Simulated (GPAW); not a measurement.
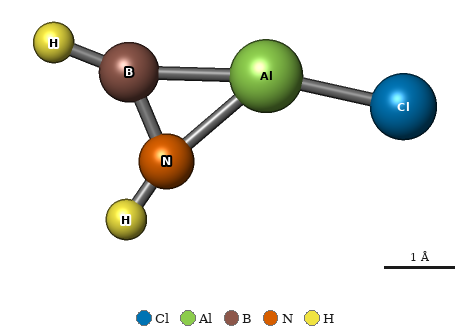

*The input geometry (ball-and-stick view, seen at a tilt). Sticks mark near contacts.*

# Spin states calculation of AlBNH2Cl (part 1 of 3)

System: AlBNH2Cl, SMILES [Cl][Al]1[BH][NH]1.
Method: revPBE/dzp, RKS, scalar-relativistic datasets (GPAW 26.7.0).

The geometry comes from this level: GFN2-xTB.

What the program printed
```
__  _  _
 | _ |_)|_||  |
 |__||  | ||/\| - 26.7.0

units:  Angstrom and eV
cores:  1
OpenMP: False

Versions:
  Python: 3.12.14
  ASE:    3.29.0
  Numpy:  2.5.5
  Scipy:  1.18.1
  Libxc:  7.0.0

        _gpaw.cpython-312-aarch64-linux-gnu.so

Input parameters:
  mode=LCAO(),
  basis={'default': 'dzp'},
  charge=0.0,
  h=0.2,
  maxiter=100,
  occupations=Occupations(name='fermi-dirac', width=0.0, fixmagmom=False),
  symmetry=Symmetry(point_group=False, time_reversal=False),
  xc=XC(name='revPBE')
       .-------------------.
      /|                   |
     / |                   |
    /  |                   |
   /   |                   |
  /    |        H          |
 *     |       N           |
 |     |                   |
 |     |  Cl    B H        |
 |     |     Al            |
 |     .-------------------.
 |    /                   /
 |   /                   /
 |  /                   /
 | /                   /
 |/                   /
 *-------------------*

Atoms  # Å, Bohr magnetons
|   | symbol |        x |        y |        z |    initial magnetic moments |
|---|--------|----------|----------|----------|-----------------------------|
| 0 |     Cl | 2.741535 | 2.779350 | 4.629890 | ( 0.0000,  0.0000,  0.0000) |
| 1 |     Al | 3.750475 | 4.337250 | 3.814490 | ( 0.0000,  0.0000,  0.0000) |
| 2 |      B | 4.666415 | 6.027420 | 3.346420 | ( 0.0000,  0.0000,  0.0000) |
| 3 |      N | 4.125765 | 6.002120 | 4.632260 | ( 0.0000,  0.0000,  0.0000) |
| 4 |      H | 5.258465 | 6.820650 | 2.726410 | ( 0.0000,  0.0000,  0.0000) |
| 5 |      H | 4.197235 | 6.790150 | 5.273590 | ( 0.0000,  0.0000,  0.0000) |

Unit cell  # Å
| periodic |        x |        y |        z |  lengths |    angles |
|----------|----------|----------|----------|----------|-----------|
|       no | 8.000000 | 0.000000 | 0.000000 | 8.000000 | 90.000000 |
|       no | 0.000000 | 9.600000 | 0.000000 | 9.600000 | 90.000000 |
|       no | 0.000000 | 0.000000 | 8.000000 | 8.000000 | 90.000000 |

Number of symmetries: 1
Symmetry operations  # r_c * U_cc + t_c -> r_c
|   | kind |            matrix            |
|---|------|------------------------------|
| 0 |  E   |  1, 0, 0,  0, 1, 0,  0, 0, 1 |

BZ-sampling:
  Number of BZ points: 1
  Number of IBZ points: 1

  Monkhorst-Pack size: [1, 1, 1]
  Monkhorst-Pack shift: [0, 0, 0]

K-points  # in reciprocal-cell coordinates
|   |                                coordinates |     weight |
|---|--------------------------------------------|------------|
| 0 | (  0.00000000,   0.00000000,   0.00000000) | 1.00000000 |

basis functions: 62
Spin-components: 1 (collinear spins)
Bands:           16
Projectors:      26
Spin-degeneracy: 2
Datatype:        <class 'float'>

  Storage: CPU
  Wave functions: 7_936 bytes (7_936 per core)

Parallelization:
  kpt:    1
  domain: 1
  band:   1

Density:
  Valence electrons: 20.0
  Components: 1
  Grid points: [40 48 40]
  Charge: 0.0  # |e|

Potential:
  Grid points: [40 48 40]

species:
  Cl:
    name:    Chlorine
    Z:       17.0
    valence: 7
    core:    10
    charge:  0.0  # [|e|]
    file:    Cl.revPBE.gz
    compensation charges:
      type: gauss
      rc: 0.25  # [Å]
      lmax: 2
    cutoffs:
      filter: 1.40  # [Å]
      core: 1.49  # [Å]
    projectors
    | kind |    occ | energy [eV] | rcut [Å] |
    |------|--------|-------------|----------|
    |   3s |  2.000 |     -20.668 |    0.794 |
    |   3p |  5.000 |      -8.559 |    0.794 |
    |    s |        |       6.544 |    0.794 |
    |    p |        |      18.652 |    0.794 |
    |    d |        |       0.000 |    0.794 |

    LCAO basis set for Cl:
      Name: dzp
      File: Cl.dzp.basis.gz
      Number of radial functions: 5
      Number of spherical harmonics: 13
        l=0, rc=5.1719 Bohr: 3s-sz confined orbital
        l=1, rc=6.2656 Bohr: 3p-sz confined orbital
        l=0, rc=2.8281 Bohr: 3s-dz split-valence wave
        l=1, rc=3.5156 Bohr: 3p-dz split-valence wave
        l=2, rc=6.2656 Bohr: d-type Gaussian polarization
      Number of RI-basis functions 0

  Al:
    name:    Aluminium
    Z:       13.0
    valence: 3
    core:    10
    charge:  0.0  # [|e|]
    file:    Al.revPBE.gz
    compensation charges:
      type: gauss
      rc: 0.34  # [Å]
      lmax: 2
    cutoffs:
      filter: 1.91  # [Å]
      core: 2.36  # [Å]
    projectors
    | kind |    occ | energy [eV] | rcut [Å] |
    |------|--------|-------------|----------|
    |   3s |  2.000 |      -7.723 |    1.085 |
    |   3p |  1.000 |      -2.699 |    1.085 |
    |    s |        |      19.489 |    1.085 |
    |    p |        |      24.513 |    1.085 |
    |    d |        |       0.000 |    1.085 |

    LCAO basis set for Al:
      Name: dzp
      File: Al.dzp.basis.gz
      Number of radial functions: 5
      Number of spherical harmonics: 13
        l=0, rc=7.8750 Bohr: 3s-sz confined orbital
        l=1, rc=10.4219 Bohr: 3p-sz confined orbital
        l=0, rc=4.6094 Bohr: 3s-dz split-valence wave
        l=1, rc=6.2812 Bohr: 3p-dz split-valence wave
        l=2, rc=10.4219 Bohr: d-type Gaussian polarization
      Number of RI-basis functions 0

  B:
    name:    Boron
    Z:       5.0
    valence: 3
    core:    2
    charge:  0.0  # [|e|]
    file:    B.revPBE.gz
    compensation charges:
      type: gauss
      rc: 0.20  # [Å]
      lmax: 2
    cutoffs:
      filter: 1.14  # [Å]
      core: 1.38  # [Å]
    projectors
    | kind |    occ | energy [eV] | rcut [Å] |
    |------|--------|-------------|----------|
    |   2s |  2.000 |      -9.465 |    0.635 |
    |   2p |  1.000 |      -3.568 |    0.635 |
    |    s |        |      17.746 |    0.635 |
    |    p |        |      23.644 |    0.635 |
    |    d |        |       0.000 |    0.635 |

    LCAO basis set for B:
      Name: dzp
      File: B.dzp.basis.gz
      Number of radial functions: 5
      Number of spherical harmonics: 13
        l=0, rc=6.6719 Bohr: 2s-sz confined orbital
        l=1, rc=8.2188 Bohr: 2p-sz confined orbital
        l=0, rc=3.7500 Bohr: 2s-dz split-valence wave
        l=1, rc=4.6094 Bohr: 2p-dz split-valence wave
        l=2, rc=8.2188 Bohr: d-type Gaussian polarization
      Number of RI-basis functions 0

  N:
    name:    Nitrogen
    Z:       7.0
    valence: 5
    core:    2
    charge:  0.0  # [|e|]
    file:    N.revPBE.gz
    compensation charges:
      type: gauss
      rc: 0.18  # [Å]
      lmax: 2
    cutoffs:
      filter: 1.11  # [Å]
      core: 0.96  # [Å]
    projectors
    | kind |    occ | energy [eV] | rcut [Å] |
    |------|--------|-------------|----------|
    |   2s |  2.000 |     -18.619 |    0.603 |
    |   2p |  3.000 |      -7.035 |    0.529 |
    |    s |        |       8.592 |    0.603 |
    |    p |        |      20.177 |    0.529 |
    |    d |        |       0.000 |    0.577 |

    LCAO basis set for N:
      Name: dzp
      File: N.dzp.basis.gz
      Number of radial functions: 5
      Number of spherical harmonics: 13
        l=0, rc=4.8594 Bohr: 2s-sz confined orbital
        l=1, rc=6.0625 Bohr: 2p-sz confined orbital
        l=0, rc=2.6094 Bohr: 2s-dz split-valence wave
        l=1, rc=3.2656 Bohr: 2p-dz split-valence wave
        l=2, rc=6.0625 Bohr: d-type Gaussian polarization
      Number of RI-basis functions 0

  H:
    name:    Hydrogen
    Z:       1.0
    valence: 1
    core:    0
    charge:  0.0  # [|e|]
    file:    H.revPBE.gz
    compensation charges:
      type: gauss
      rc: 0.15  # [Å]
      lmax: 2
    cutoffs:
      filter: 0.85  # [Å]
      core: 0.53  # [Å]
    projectors
    | kind |    occ | energy [eV] | rcut [Å] |
    |------|--------|-------------|----------|
    |   1s |  1.000 |      -6.547 |    0.476 |
    |    s |        |      20.664 |    0.476 |
    |    p |        |       0.000 |    0.476 |

    LCAO basis set for H:
      Name: dzp
      File: H.dzp.basis.gz
      Number of radial functions: 3
      Number of spherical harmonics: 5
        l=0, rc=6.4219 Bohr: 1s-sz confined orbital
        l=0, rc=3.6094 Bohr: 1s-dz split-valence wave
        l=1, rc=6.4219 Bohr: p-type Gaussian polarization
      Number of RI-basis functions 0

Reference energy: -21342.738164  # eV

eigensolver:
  <gpaw.new.lcao.eigensolver.LCAOEigensolver object at 0xe8f4d6396a50>
density mixing:
  MSR1-Mixer
  Pratt-step length: 0.05
  Maximum mixing coefficient: 0.75
  Old densities: 10
  SVD Regularization: 0.005
  Good broyden scale: 1.0
  Trust region scale: 1.0
  Backstep threshold: 4.0
  History deletion threshold: 6.0
  Fourier metric: weight=20.0, sigma=0.015

occupation numbers:
  # Zero width

FastPoissonSolver using
    Stencil: 6*3+1=19 point O(h^6) finite-difference Laplacian
    FFT axes: []
    FST axes: [np.int64(0), np.int64(2), np.int64(1)]

xc functional:
  name: revPBE with 2 nearest neighbor stencil
interpolation: tri-quintic # 5. degree polynomial

       .-------------------.
      /|                   |
     / |                   |
    /  |                   |
   /   |                   |
  /    |        H          |
 *     |       N           |
 |     |                   |
 |     |  Cl    B H        |
 |     |     Al            |
 |     .-------------------.
 |    /                   /
 |   /                   /
 |  /                   /
 | /                   /
 |/                   /
 *-------------------*

Atoms  # Å, Bohr magnetons
|   | symbol |        x |        y |        z |    initial magnetic moments |
|---|--------|----------|----------|----------|-----------------------------|
| 0 |     Cl | 2.741535 | 2.779350 | 4.629890 | ( 0.0000,  0.0000,  0.0000) |
| 1 |     Al | 3.750475 | 4.337250 | 3.814490 | ( 0.0000,  0.0000,  0.0000) |
| 2 |      B | 4.666415 | 6.027420 | 3.346420 | ( 0.0000,  0.0000,  0.0000) |
| 3 |      N | 4.125765 | 6.002120 | 4.632260 | ( 0.0000,  0.0000,  0.0000) |
| 4 |      H | 5.258465 | 6.820650 | 2.726410 | ( 0.0000,  0.0000,  0.0000) |
| 5 |      H | 4.197235 | 6.790150 | 5.273590 | ( 0.0000,  0.0000,  0.0000) |

Unit cell  # Å
| periodic |        x |        y |        z |  lengths |    angles |
|----------|----------|----------|----------|----------|-----------|
|       no | 8.000000 | 0.000000 | 0.000000 | 8.000000 | 90.000000 |
|       no | 0.000000 | 9.600000 | 0.000000 | 9.600000 | 90.000000 |
|       no | 0.000000 | 0.000000 | 8.000000 | 8.000000 | 90.000000 |

Number of symmetries: 1
Symmetry operations  # r_c * U_cc + t_c -> r_c
|   | kind |            matrix            |
|---|------|------------------------------|
| 0 |  E   |  1, 0, 0,  0, 1, 0,  0, 0, 1 |

BZ-sampling:
  Number of BZ points: 1
  Number of IBZ points: 1

  Monkhorst-Pack size: [1, 1, 1]
  Monkhorst-Pack shift: [0, 0, 0]

K-points  # in reciprocal-cell coordinates
|   |                                coordinates |     weight |
|---|--------------------------------------------|------------|
| 0 | (  0.00000000,   0.00000000,   0.00000000) | 1.00000000 |

basis functions: 62
Spin-components: 1 (collinear spins)
Bands:           16
Projectors:      26
Spin-degeneracy: 2
Datatype:        <class 'float'>

  Storage: CPU
  Wave functions: 7_936 bytes (7_936 per core)

Parallelization:
  kpt:    1
  domain: 1
  band:   1

Density:
  Valence electrons: 20.0
  Components: 1
  Grid points: [40 48 40]
  Charge: 0.0  # |e|

Potential:
  Grid points: [40 48 40]

species:
  Cl:
    name:    Chlorine
    Z:       17.0
    valence: 7
    core:    10
    charge:  0.0  # [|e|]
    file:    Cl.revPBE.gz
    compensation charges:
      type: gauss
      rc: 0.25  # [Å]
      lmax: 2
    cutoffs:
      filter: 1.40  # [Å]
      core: 1.49  # [Å]
    projectors
    | kind |    occ | energy [eV] | rcut [Å] |
    |------|--------|-------------|----------|
    |   3s |  2.000 |     -20.668 |    0.794 |
    |   3p |  5.000 |      -8.559 |    0.794 |
    |    s |        |       6.544 |    0.794 |
    |    p |        |      18.652 |    0.794 |
    |    d |        |       0.000 |    0.794 |

    LCAO basis set for Cl:
      Name: dzp
      File: Cl.dzp.basis.gz
      Number of radial functions: 5
      Number of spherical harmonics: 13
        l=0, rc=5.1719 Bohr: 3s-sz confined orbital
        l=1, rc=6.2656 Bohr: 3p-sz confined orbital
        l=0, rc=2.8281 Bohr: 3s-dz split-valence wave
        l=1, rc=3.5156 Bohr: 3p-dz split-valence wave
        l=2, rc=6.2656 Bohr: d-type Gaussian polarization
      Number of RI-basis functions 0

  Al:
    name:    Aluminium
    Z:       13.0
    valence: 3
    core:    10
    charge:  0.0  # [|e|]
    file:    Al.revPBE.gz
    compensation charges:
      type: gauss
      rc: 0.34  # [Å]
      lmax: 2
    cutoffs:
      filter: 1.91  # [Å]
      core: 2.36  # [Å]
    projectors
    | kind |    occ | energy [eV] | rcut [Å] |
    |------|--------|-------------|----------|
    |   3s |  2.000 |      -7.723 |    1.085 |
    |   3p |  1.000 |      -2.699 |    1.085 |
    |    s |        |      19.489 |    1.085 |
    |    p |        |      24.513 |    1.085 |
    |    d |        |       0.000 |    1.085 |

    LCAO basis set for Al:
      Name: dzp
      File: Al.dzp.basis.gz
      Number of radial functions: 5
      Number of spherical harmonics: 13
        l=0, rc=7.8750 Bohr: 3s-sz confined orbital
        l=1, rc=10.4219 Bohr: 3p-sz confined orbital
        l=0, rc=4.6094 Bohr: 3s-dz split-valence wave
        l=1, rc=6.2812 Bohr: 3p-dz split-valence wave
        l=2, rc=10.4219 Bohr: d-type Gaussian polarization
      Number of RI-basis functions 0

  B:
    name:    Boron
    Z:       5.0
    valence: 3
    core:    2
    charge:  0.0  # [|e|]
    file:    B.revPBE.gz
    compensation charges:
      type: gauss
      rc: 0.20  # [Å]
      lmax: 2
    cutoffs:
      filter: 1.14  # [Å]
      core: 1.38  # [Å]
    projectors
    | kind |    occ | energy [eV] | rcut [Å] |
    |------|--------|-------------|----------|
    |   2s |  2.000 |      -9.465 |    0.635 |
    |   2p |  1.000 |      -3.568 |    0.635 |
    |    s |        |      17.746 |    0.635 |
    |    p |        |      23.644 |    0.635 |
    |    d |        |       0.000 |    0.635 |

    LCAO basis set for B:
      Name: dzp
      File: B.dzp.basis.gz
      Number of radial functions: 5
      Number of spherical harmonics: 13
        l=0, rc=6.6719 Bohr: 2s-sz confined orbital
        l=1, rc=8.2188 Bohr: 2p-sz confined orbital
        l=0, rc=3.7500 Bohr: 2s-dz split-valence wave
        l=1, rc=4.6094 Bohr: 2p-dz split-valence wave
        l=2, rc=8.2188 Bohr: d-type Gaussian polarization
      Number of RI-basis functions 0

  N:
    name:    Nitrogen
    Z:       7.0
    valence: 5
    core:    2
    charge:  0.0  # [|e|]
    file:    N.revPBE.gz
    compensation charges:
      type: gauss
      rc: 0.18  # [Å]
      lmax: 2
    cutoffs:
      filter: 1.11  # [Å]
      core: 0.96  # [Å]
    projectors
    | kind |    occ | energy [eV] | rcut [Å] |
    |------|--------|-------------|----------|
    |   2s |  2.000 |     -18.619 |    0.603 |
    |   2p |  3.000 |      -7.035 |    0.529 |
    |    s |        |       8.592 |    0.603 |
    |    p |        |      20.177 |    0.529 |
    |    d |        |       0.000 |    0.577 |

    LCAO basis set for N:
      Name: dzp
      File: N.dzp.basis.gz
      Number of radial functions: 5
      Number of spherical harmonics: 13
        l=0, rc=4.8594 Bohr: 2s-sz confined orbital
        l=1, rc=6.0625 Bohr: 2p-sz confined orbital
        l=0, rc=2.6094 Bohr: 2s-dz split-valence wave
        l=1, rc=3.2656 Bohr: 2p-dz split-valence wave
        l=2, rc=6.0625 Bohr: d-type Gaussian polarization
      Number of RI-basis functions 0

  H:
    name:    Hydrogen
    Z:       1.0
    valence: 1
    core:    0
    charge:  0.0  # [|e|]
    file:    H.revPBE.gz
    compensation charges:
      type: gauss
      rc: 0.15  # [Å]
      lmax: 2
    cutoffs:
      filter: 0.85  # [Å]
      core: 0.53  # [Å]
    projectors
    | kind |    occ | energy [eV] | rcut [Å] |
    |------|--------|-------------|----------|
    |   1s |  1.000 |      -6.547 |    0.476 |
    |    s |        |      20.664 |    0.476 |
    |    p |        |       0.000 |    0.476 |

    LCAO basis set for H:
      Name: dzp
      File: H.dzp.basis.gz
      Number of radial functions: 3
      Number of spherical harmonics: 5
        l=0, rc=6.4219 Bohr: 1s-sz confined orbital
        l=0, rc=3.6094 Bohr: 1s-dz split-valence wave
        l=1, rc=6.4219 Bohr: p-type Gaussian polarization
      Number of RI-basis functions 0

Reference energy: -21342.738164  # eV

eigensolver:
  <gpaw.new.lcao.eigensolver.LCAOEigensolver object at 0xe8f4c6b2f6b0>
density mixing:
  MSR1-Mixer
  Pratt-step length: 0.05
  Maximum mixing coefficient: 0.75
  Old densities: 10
  SVD Regularization: 0.005
  Good broyden scale: 1.0
  Trust region scale: 1.0
  Backstep threshold: 4.0
  History deletion threshold: 6.0
  Fourier metric: weight=20.0, sigma=0.015

occupation numbers:
  # Zero width

FastPoissonSolver using
    Stencil: 6*3+1=19 point O(h^6) finite-difference Laplacian
    FFT axes: []
    FST axes: [np.int64(0), np.int64(2), np.int64(1)]

xc functional:
  name: revPBE with 2 nearest neighbor stencil
interpolation: tri-quintic # 5. degree polynomial

Initialization done in: 2.726 s

convergence criteria:
- Maximum [total energy] change in last 3 cyles: 0.0005 eV / valence electron
- Maximum integral of absolute [dens]ity change: 0.0001 electrons / valence electron
- Maximum integral of absolute [eigenst]ate change: 4e-08 eV^2 / valence electron
maximum number of iterations: 100

SCF iterations
|iter     |     time |      energy | eigst |  dens |
|---------|----------|-------------|-------|-------|
|iter:   1| 00:00:03 |  -28.128473 |      c|       |
|iter:   2| 00:00:03 |  -27.488056 |      c| -0.73 |
|iter:   3| 00:00:03 |  -25.509877 |      c| -0.77 |
|iter:   4| 00:00:04 |  -25.474788 |      c| -1.33 |
|iter:   5| 00:00:04 |  -25.468434 |      c| -1.65 |
|iter:   6| 00:00:04 |  -25.467014c|      c| -2.24 |
|iter:   7| 00:00:05 |  -25.466879c|      c| -2.70 |
|iter:   8| 00:00:05 |  -25.466873c|      c| -3.15 |
|iter:   9| 00:00:05 |  -25.466872c|      c| -3.86 |
|iter:  10| 00:00:05 |  -25.466872c|      c| -4.37c|

Converged in 10 steps
SCF loop duration: 2.645 s (0.265 s/step)
Energy contributions relative to reference atoms: (reference = -21342.738164)

Energy contributions:
  Kinetic:          36.920970
  Coulomb:         -35.144900
  Zero:              0.547673
  External:          0.000000
  Xc:              -27.790615
  Entropy:           0.000000
  Spinorbit:         0.000000
  ----------------------------
  Free energy:     -25.466872
  Extrapolated:    -25.466872

dipole moment: (-0.040278, 0.053425, 0.152927)  # |e|*Ang
```

Run time: the GPAW run behind this (6 atoms in its input) took 18 s of wall time on one thread of Arm Neoverse V1. The host was shared with other jobs, which can slow a run.
